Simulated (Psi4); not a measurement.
**Single-point calculation of SiH4O**

- system: SiH4O (Si(OH)H3)
- method: CASSCF/def2-SVP, RHF (Psi4 1.11)

The run did not end well. The geometry comes from this level: GFN2-xTB.

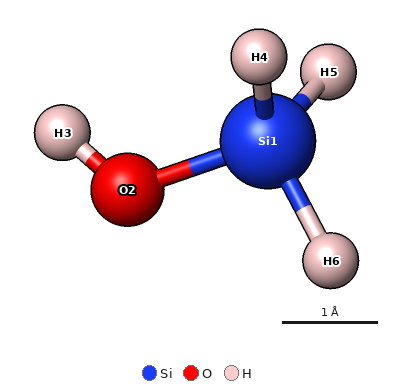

Fig. 1: The structure as given in the input (ball-and-stick view, seen at a tilt; atoms are numbered from 1 in the order of the input). Bond lengths as drawn: H–O 0.95 Å, H–Si 1.45 to 1.46 Å and O–Si 1.63 Å.

Input file (calc.py):
```python
import psi4

psi4.set_memory('1600 MB')
psi4.set_num_threads(1)
psi4.core.set_output_file('psi4.out', False)

geom = psi4.geometry("""
0 1
Si    -0.059940    -0.114970    -0.407910
O     -0.059540    -0.091910     1.217130
H      0.327320     0.620940     1.717260
H      1.313150    -0.112770    -0.916850
H     -0.760380     1.058380    -0.933190
H     -0.760600    -1.359670    -0.676430
units angstrom
symmetry c1
""")

options = {'puream': True, 'scf_type': 'df', 'restricted_docc': [10], 'active': [6], 'mcscf_type': 'df', 'mcscf_maxiter': 80, 'mcscf_r_convergence': 0.0001, 'mcscf_e_convergence': 1e-06, 'nat_orbs': True, 'num_roots': 2, 'avg_states': [0, 1]}
psi4.set_options(options)

result, w = psi4.energy('casscf/def2-SVP', molecule=geom, return_wfn=True)
print(f'casscf/def2-SVP energy: {result:.10f} Eh')
```

Run as:
```bash
python calc.py
```

Log:
```
=> Loading Basis Set <=

    Name: DEF2-SVP
    Role: ORBITAL
    Keyword: BASIS

         ---------------------------------------------------------
                                   SCF
                              RHF Reference
                        1 Threads,   1525 MiB Core
         ---------------------------------------------------------

  ==> Geometry <==

    Molecular point group: c1
    Full point group: C1

    Geometry (in Angstrom), charge = 0, multiplicity = 1:

       Center              X                  Y                   Z               Mass
    ------------   -----------------  -----------------  -----------------  -----------------
         SI          -0.007675729105    -0.021682334151    -0.558739300756    27.976926534650
         O           -0.007275729105     0.001377665849     1.066300699244    15.994914619570
         H            0.379584270895     0.714227665849     1.566430699244     1.007825032230
         H            1.365414270895    -0.019482334151    -1.067679300756     1.007825032230
         H           -0.708115729105     1.151667665849    -1.084019300756     1.007825032230
         H           -0.708335729105    -1.266382334151    -0.827259300756     1.007825032230

  Running in c1 symmetry.

  Rotational constants: A =      2.61333  B =      0.47699  C =      0.46727 [cm^-1]
  Rotational constants: A =  78345.65899  B =  14299.81163  C =  14008.54286 [MHz]
  Nuclear repulsion =   65.669477756288146

  Charge       = 0
  Multiplicity = 1
  Electrons    = 26
  Nalpha       = 13
  Nbeta        = 13

  ==> Algorithm <==

  SCF Algorithm Type is DF.
  DIIS enabled.
  MOM disabled.
  Fractional occupation disabled.
  Guess Type is SAD.
  Energy threshold   = 1.00e-08
  Density threshold  = 1.00e-08
  Integral threshold = 1.00e-12

  ==> Primary Basis <==

  Basis Set: DEF2-SVP
    Blend: DEF2-SVP
    Number of shells: 26
    Number of basis functions: 52
    Number of Cartesian functions: 54
    Spherical Harmonics?: true
    Max angular momentum: 2

   => Loading Basis Set <=

    Name: (DEF2-SVP AUX)
    Role: JKFIT
    Keyword: DF_BASIS_SCF

  ==> Integral Setup <==

  DFHelper Memory: AOs need 0.007 GiB; user supplied 1.118 GiB.
  SCF_SUBTYPE=INCORE selected. In-core MEM_DF algorithm will be used.
  Using in-core AOs.

  ==> MemDFJK: Density-Fitted J/K Matrices <==

    J tasked:                   Yes
    K tasked:                   Yes
    wK tasked:                   No
    Memory [MiB]:              1144
    Algorithm:                 Core
    Schwarz Cutoff:           1E-12
    Mask sparsity (%):       0.0740
    Fitting Condition:        1E-10

   => Auxiliary Basis Set <=

  Basis Set: (DEF2-SVP AUX)
    Blend: DEF2-UNIVERSAL-JKFIT
    Number of shells: 87
    Number of basis functions: 277
    Number of Cartesian functions: 328
    Spherical Harmonics?: true
    Max angular momentum: 4

  Minimum eigenvalue in the overlap matrix is 1.4316854795E-02.
  Reciprocal condition number of the overlap matrix is 3.3075187731E-03.
    Using symmetric orthogonalization.

  ==> Pre-Iterations <==

  SCF Guess: Superposition of Atomic Densities via on-the-fly atomic UHF (no occupation information).

   -------------------------
    Irrep   Nso     Nmo
   -------------------------
     A         52      52
   -------------------------
    Total      52      52
   -------------------------

  ==> Iterations <==

                           Total Energy        Delta E     RMS |[F,P]|

   @DF-RHF iter SAD:  -365.36703778279860   -3.65367e+02   0.00000e+00
   @DF-RHF iter   1:  -365.92045020419357   -5.53412e-01   7.91243e-03 ADIIS/DIIS
   @DF-RHF iter   2:  -365.97577825569084   -5.53281e-02   4.86853e-03 ADIIS/DIIS
   @DF-RHF iter   3:  -365.99915849867091   -2.33802e-02   5.73934e-04 ADIIS/DIIS
   @DF-RHF iter   4:  -365.99994709525453   -7.88597e-04   8.78096e-05 DIIS
   @DF-RHF iter   5:  -365.99997032446913   -2.32292e-05   1.89105e-05 DIIS
   @DF-RHF iter   6:  -365.99997163325463   -1.30879e-06   3.71404e-06 DIIS
   @DF-RHF iter   7:  -365.99997168598355   -5.27289e-08   1.01141e-06 DIIS
   @DF-RHF iter   8:  -365.99997168993701   -3.95346e-09   2.01310e-07 DIIS
   @DF-RHF iter   9:  -365.99997169010265   -1.65642e-10   3.54076e-08 DIIS
   @DF-RHF iter  10:  -365.99997169010692   -4.26326e-12   7.73957e-09 DIIS
  Energy and wave function converged.

  ==> Post-Iterations <==

    Orbital Energies [Eh]
    ---------------------

    Doubly Occupied:

       1A    -68.770170     2A    -20.544641     3A     -6.140003
       4A     -4.251489     5A     -4.250070     6A     -4.249919
       7A     -1.322400     8A     -0.767749     9A     -0.645196
      10A     -0.554908    11A     -0.553343    12A     -0.472830
      13A     -0.455216

    Virtual:

      14A      0.147070    15A      0.215660    16A      0.218710
      17A      0.226922    18A      0.274566    19A      0.349428
      20A      0.459631    21A      0.462919    22A      0.622374
      23A      0.662855    24A      0.671624    25A      0.702163
      26A      0.712978    27A      0.784644    28A      0.931903
      29A      1.105229    30A      1.152707    31A      1.161382
      32A      1.310798    33A      1.358628    34A      1.452857
      35A      1.477855    36A      1.632774    37A      1.685688
      38A      1.798649    39A      1.855279    40A      1.914194
      41A      2.009599    42A      2.011844    43A      2.041663
      44A      2.310427    45A      2.498601    46A      2.503348
      47A      2.619510    48A      3.096128    49A      3.223508
      50A      3.354431    51A      3.583806    52A      4.095682

    Final Occupation by Irrep:
              A
    DOCC [    13 ]
    NA   [    13 ]
    NB   [    13 ]

  @DF-RHF Final Energy:  -365.99997169010692

   => Energetics <=

    Nuclear Repulsion Energy =             65.6694777562881455
    One-Electron Energy =                -637.3830320618363885
    Two-Electron Energy =                 205.7135826154412825
    Total Energy =                       -365.9999716901069178

Computation Completed

Properties will be evaluated at   0.000000,   0.000000,   0.000000 [a0]

Properties computed using the SCF density matrix

 Multipole Moments:

 ------------------------------------------------------------------------------------
     Multipole            Electronic (a.u.)      Nuclear  (a.u.)        Total (a.u.)
 ------------------------------------------------------------------------------------

 L = 1.  Multiply by 2.5417464519 to convert [e a0] to [Debye]
 Dipole X            :         -0.0285231            0.3078006            0.2792775
 Dipole Y            :         -0.0326918            0.5432950            0.5106031
 Dipole Z            :          1.2848828           -1.3312588           -0.0463760
 Magnitude           :                                                    0.5838340

 ------------------------------------------------------------------------------------

	total time  =          0 seconds =       0.00 minutes
  Constructing Basis Sets for MCSCF...

   => Loading Basis Set <=

    Name: (DEF2-SVP AUX)
    Role: JKFIT
    Keyword: DF_BASIS_SCF

         ---------------------------------------------------------
                Multi-Configurational Self-Consistent Field
                            (a 'D E T C I' module)

         ---------------------------------------------------------

   ==> Parameters <==

    EX LEVEL       =        6      H0 BLOCKSIZE  =     1000
    VAL EX LEVEL   =        0      H0 GUESS SIZE =     1000
    H0COUPLINGSIZE =        0      H0 COUPLING   =       NO
    MAXITER        =       12      NUM PRINT     =       20
    NUM ROOTS      =        2      ICORE         =        1
    PRINT LVL      =        1      FCI           =      YES
    R CONV         = 1.00e-07      MIXED         =      YES
    E CONV         = 1.00e-06      MIXED4        =      YES
    R4S            =       NO      REPL OTF      =       NO
    DIAG METHOD    =      SEM      FOLLOW ROOT   =        0
    PRECONDITIONER = DAVIDSON      UPDATE        = DAVIDSON
    S              =   0.0000      Ms0           =      YES
    GUESS VECTOR   =  H0BLOCK      OPENTYPE      =     NONE
    COLLAPSE SIZE  =        1      HD AVG        = EVANGELISTI
    MAX NUM VECS   =       26      REF SYM       =     AUTO
    IOPEN        =       NO

    EX ALLOW       =  1  1  1  1  1  1
    STATE AVERAGE  =  0(0.50)  1(0.50)

   ==> CI Orbital and Space information <==

   ------------------------------------
               Space    Total     A
   ------------------------------------
                 Nso       52    52
                 Nmo       52    52
               Ndocc       13    13
               Nsocc        0     0
   ------------------------------------
               MCSCF Spaces
   ------------------------------------
         Frozen DOCC        0     0
     Restricted DOCC       10    10
              Active        6     6
     Restricted UOCC       36    36
         Frozen UOCC        0     0
   ------------------------------------

   ==> Setting up CI strings <==

    There are 20 alpha and 20 beta strings
    The CI space requires 400 (4.00E+02) determinants and 1 blocks

   ==> Setting up DF-MCSCF integrals <==

  DFHelper Memory: AOs need 0.007 GiB; user supplied 1.192 GiB.
  SCF_SUBTYPE=INCORE selected. In-core MEM_DF algorithm will be used.
  Using in-core AOs.

  ==> MemDFJK: Density-Fitted J/K Matrices <==

    J tasked:                   Yes
    K tasked:                   Yes
    wK tasked:                   No
    Memory [MiB]:              1220
    Algorithm:                 Core
    Schwarz Cutoff:           1E-12
    Mask sparsity (%):       0.0740
    Fitting Condition:        1E-10

   => Auxiliary Basis Set <=

  Basis Set: (DEF2-SVP AUX)
    Blend: DEF2-UNIVERSAL-JKFIT
    Number of shells: 87
    Number of basis functions: 277
    Number of Cartesian functions: 328
    Spherical Harmonics?: true
    Max angular momentum: 4

  DFHelper Memory: AOs need 0.007 GiB; user supplied 1.192 GiB.
  SCF_SUBTYPE=INCORE selected. In-core MEM_DF algorithm will be used.
  Using in-core AOs.

   ==> Starting DF-MCSCF iterations <==

           Iter         Total Energy       Delta E   Orb RMS    CI RMS  NCI NORB
(sem_iter): H0block_->H0b_diag[1][1] - H0block_->H0b_diag[2][1] = 0.694634 - -0.694634 = 1.389267 > 1.0E-8
(sem_iter): H0block_->H0b_diag[1][2] - H0block_->H0b_diag[2][2] = -0.003935 - 0.003935 = -0.007870 > 1.0E-8
   @DF-MCSCF  1:   -365.827346962626    1.7262e-01  7.23e-03  1.94e-11    1    1  Initial CI
   @DF-MCSCF  2:   -365.839828632240   -1.2482e-02  4.08e-03  2.89e-06    8    1  TS
   @DF-MCSCF  3:   -365.847287931179   -7.4593e-03  2.73e-03  8.03e-07    9    1  TS
   @DF-MCSCF  4:   -365.850916733168   -3.6288e-03  2.22e-03  1.23e-06    9    1  TS, DIIS
   @DF-MCSCF  5:   -365.854565269523   -3.6485e-03  1.50e-03  8.72e-07   10    1  TS, DIIS
   @DF-MCSCF  6:   -365.856596572435   -2.0313e-03  1.15e-03  7.25e-07   10    1  TS, DIIS
   @DF-MCSCF  7:   -365.858642605620   -2.0460e-03  1.18e-03  4.71e-07   10    1  TS, DIIS
   @DF-MCSCF  8:   -365.858845092577   -2.0249e-04  7.14e-04  5.82e-07   11    1  TS, DIIS
   @DF-MCSCF  9:   -365.859457449296   -6.1236e-04  5.58e-04  3.67e-07   11    1  TS, DIIS
   @DF-MCSCF 10:   -365.860586923814   -1.1295e-03  3.87e-04  0.00e+00   12    1  TS, DIIS
   @DF-MCSCF 11:   -365.860845031538   -2.5811e-04  3.88e-04  2.42e-07   12    1  TS, DIIS
   @DF-MCSCF 12:   -365.860864892553   -1.9861e-05  2.62e-04  2.87e-07   11    1  TS, DIIS
   @DF-MCSCF 13:   -365.860904874245   -3.9982e-05  1.63e-04  1.18e-07   12    1  TS, DIIS
   @DF-MCSCF 14:   -365.860924603835   -1.9730e-05  1.18e-04  5.42e-08   12    1  TS, DIIS
   @DF-MCSCF 15:   -365.860948562322   -2.3958e-05  1.04e-04  6.06e-08   12    1  TS, DIIS
   @DF-MCSCF 16:   -365.860951970334   -3.4080e-06  1.01e-04  3.48e-08   11    1  TS, DIIS
   @DF-MCSCF 17:   -365.860973312154   -2.1342e-05  1.04e-04  6.73e-08   12    1  TS, DIIS
   @DF-MCSCF 18:   -365.861020866995   -4.7555e-05  1.08e-04  0.00e+00   12    1  TS, DIIS
   @DF-MCSCF 19:   -365.861047968757   -2.7102e-05  1.04e-04  6.59e-08   12    1  TS, DIIS
   @DF-MCSCF 20:   -365.861078200845   -3.0232e-05  9.89e-05  6.25e-08   12    1  TS, DIIS
   @DF-MCSCF 21:   -365.861130843259   -5.2642e-05  9.68e-05  0.00e+00   12    1  TS, DIIS
   @DF-MCSCF 22:   -365.861183587512   -5.2744e-05  9.33e-05  0.00e+00   12    1  TS, DIIS
   @DF-MCSCF 23:   -365.861323379173   -1.3979e-04  1.09e-04  0.00e+00   12    1  TS, DIIS
   @DF-MCSCF 24:   -365.861236766060    8.6613e-05  1.18e-04  0.00e+00   12    1  TS, DIIS
   @DF-MCSCF 25:   -365.861202635126    3.4131e-05  1.35e-04  6.61e-08   12    1  TS, DIIS
   @DF-MCSCF 26:   -365.861194665728    7.9694e-06  1.27e-04  9.41e-08   11    1  TS, DIIS
   @DF-MCSCF 27:   -365.861179556034    1.5110e-05  1.54e-04  5.52e-08   12    1  TS, DIIS
   @DF-MCSCF 28:   -365.861502550210   -3.2299e-04  3.09e-04  0.00e+00   12    1  TS, DIIS
   @DF-MCSCF 29:   -365.861435640038    6.6910e-05  3.24e-04  1.47e-07   12    1  TS, DIIS
   @DF-MCSCF 30:   -365.861173401037    2.6224e-04  2.84e-04  0.00e+00   12    1  TS, DIIS
   @DF-MCSCF 31:   -365.861077620776    9.5780e-05  2.82e-04  0.00e+00   12    1  TS, DIIS
   @DF-MCSCF 32:   -365.861192191868   -1.1457e-04  2.55e-04  0.00e+00   12    1  TS, DIIS
   @DF-MCSCF 33:   -365.861267176339   -7.4984e-05  3.77e-04  0.00e+00   12    1  TS, DIIS
   @DF-MCSCF 34:   -365.861233358560    3.3818e-05  4.21e-04  2.08e-07   11    1  TS, DIIS
   @DF-MCSCF 35:   -365.861244657987   -1.1299e-05  4.22e-04  1.32e-07   11    1  TS, DIIS
   @DF-MCSCF 36:   -365.861420556648   -1.7590e-04  3.20e-04  0.00e+00   12    1  TS, DIIS
   @DF-MCSCF 37:   -365.861493172189   -7.2616e-05  5.11e-04  0.00e+00   12    1  TS, DIIS
   @DF-MCSCF 38:   -365.861442303161    5.0869e-05  5.25e-04  3.61e-07   11    1  TS, DIIS
   @DF-MCSCF 39:   -365.861374911990    6.7391e-05  4.67e-04  1.49e-07   12    1  TS, DIIS
   @DF-MCSCF 40:   -365.861102033664    2.7288e-04  3.91e-04  0.00e+00   12    1  TS, DIIS
   @DF-MCSCF 41:   -365.861190913570   -8.8880e-05  3.66e-04  1.97e-07   12    1  TS, DIIS
   @DF-MCSCF 42:   -365.861443316208   -2.5240e-04  3.45e-04  1.94e-07   12    1  TS, DIIS
   @DF-MCSCF 43:   -365.861347002014    9.6314e-05  4.17e-04  2.16e-07   12    1  TS, DIIS
   @DF-MCSCF 44:   -365.861335173344    1.1829e-05  3.02e-04  2.10e-07   12    1  TS, DIIS
   @DF-MCSCF 45:   -365.861199855148    1.3532e-04  2.18e-04  0.00e+00   12    1  TS, DIIS
   @DF-MCSCF 46:   -365.861112166064    8.7689e-05  3.15e-04  1.53e-07   11    1  TS, DIIS
   @DF-MCSCF 47:   -365.861169327749   -5.7162e-05  3.23e-04  1.36e-07   12    1  TS, DIIS
   @DF-MCSCF 48:   -365.861169594878   -2.6713e-07  3.46e-04  1.39e-07   10    1  TS, DIIS
   @DF-MCSCF 49:   -365.861303466302   -1.3387e-04  1.10e-04  0.00e+00   12    1  TS, DIIS
   @DF-MCSCF 50:   -365.861132361468    1.7110e-04  1.88e-04  0.00e+00   12    1  TS, DIIS
   @DF-MCSCF 51:   -365.861291385945   -1.5902e-04  1.49e-04  0.00e+00   12    1  TS, DIIS
   @DF-MCSCF 52:   -365.861573310439   -2.8192e-04  3.66e-04  0.00e+00   12    1  TS, DIIS
   @DF-MCSCF 53:   -365.861282079191    2.9123e-04  3.07e-04  0.00e+00   12    1  TS, DIIS
   @DF-MCSCF 54:   -365.861246169818    3.5909e-05  4.52e-04  1.12e-07   12    1  TS, DIIS
   @DF-MCSCF 55:   -365.861194781122    5.1389e-05  4.12e-04  3.31e-07   12    1  TS, DIIS
   @DF-MCSCF 56:   -365.861212713723   -1.7933e-05  4.09e-04  1.51e-07   11    1  TS, DIIS
   @DF-MCSCF 57:   -365.861111400646    1.0131e-04  4.67e-04  1.81e-07   12    1  TS, DIIS
   @DF-MCSCF 58:   -365.861171698339   -6.0298e-05  4.97e-04  3.73e-07   12    1  TS, DIIS
   @DF-MCSCF 59:   -365.861024001053    1.4770e-04  6.90e-04  1.81e-07   12    1  TS, DIIS
   @DF-MCSCF 60:   -365.860982203900    4.1797e-05  6.90e-04  3.80e-07   11    1  TS, DIIS
   @DF-MCSCF 61:   -365.861432214657   -4.5001e-04  2.64e-04  3.57e-07   12    1  TS, DIIS
   @DF-MCSCF 62:   -365.861490772964   -5.8558e-05  3.11e-04  8.28e-08   12    1  TS, DIIS
   @DF-MCSCF 63:   -365.861314887557    1.7589e-04  3.37e-04  0.00e+00   12    1  TS, DIIS
   @DF-MCSCF 64:   -365.861325927557   -1.1040e-05  3.51e-04  1.29e-07   11    1  TS, DIIS
   @DF-MCSCF 65:   -365.861339889494   -1.3962e-05  3.72e-04  1.72e-07   11    1  TS, DIIS
   @DF-MCSCF 66:   -365.861253413723    8.6476e-05  2.81e-04  0.00e+00   12    1  TS, DIIS
   @DF-MCSCF 67:   -365.861211259816    4.2154e-05  2.16e-04  1.37e-07   12    1  TS, DIIS
   @DF-MCSCF 68:   -365.861206066511    5.1933e-06  2.21e-04  1.30e-07   10    1  TS, DIIS
   @DF-MCSCF 69:   -365.861120209701    8.5857e-05  2.65e-04  1.68e-07   12    1  TS, DIIS
   @DF-MCSCF 70:   -365.861223412346   -1.0320e-04  1.97e-04  1.90e-07   12    1  TS, DIIS
   @DF-MCSCF 71:   -365.861339613416   -1.1620e-04  1.52e-04  0.00e+00   12    1  TS, DIIS
   @DF-MCSCF 72:   -365.861254139406    8.5474e-05  1.78e-04  0.00e+00   12    1  TS, DIIS
   @DF-MCSCF 73:   -365.861310088377   -5.5949e-05  1.79e-04  1.09e-07   11    1  TS, DIIS
   @DF-MCSCF 74:   -365.861209740524    1.0035e-04  2.14e-04  0.00e+00   12    1  TS, DIIS
   @DF-MCSCF 75:   -365.861204777864    4.9627e-06  2.15e-04  1.30e-07   10    1  TS, DIIS
   @DF-MCSCF 76:   -365.861306022607   -1.0124e-04  2.12e-04  0.00e+00   12    1  TS, DIIS
   @DF-MCSCF 77:   -365.861241175223    6.4847e-05  1.59e-04  0.00e+00   12    1  TS, DIIS
   @DF-MCSCF 78:   -365.860943817545    2.9736e-04  2.80e-04  0.00e+00   12    1  TS, DIIS
   @DF-MCSCF 79:   -365.861057418686   -1.1360e-04  3.11e-04  0.00e+00   12    1  TS, DIIS
   @DF-MCSCF 80:   -365.861141269146   -8.3850e-05  2.90e-04  1.99e-07   12    1  TS, DIIS
   @DF-MCSCF Final Energy: -365.861141269145833
```

Outcome:

- outcome: not converged
- hardware: 1 thread of AMD EPYC (Zen 5), 16 GiB of memory available, shared host
- wall time: 5.1 s
- peak memory: 0.2 GiB

The run did not converge: “psi4.driver.p4util.exceptions.PsiException: MCSCF: Iterations did not converge” Its last values are not results. The record of the run, not the program, notes: active space taken by orbital order; may be a local solution.
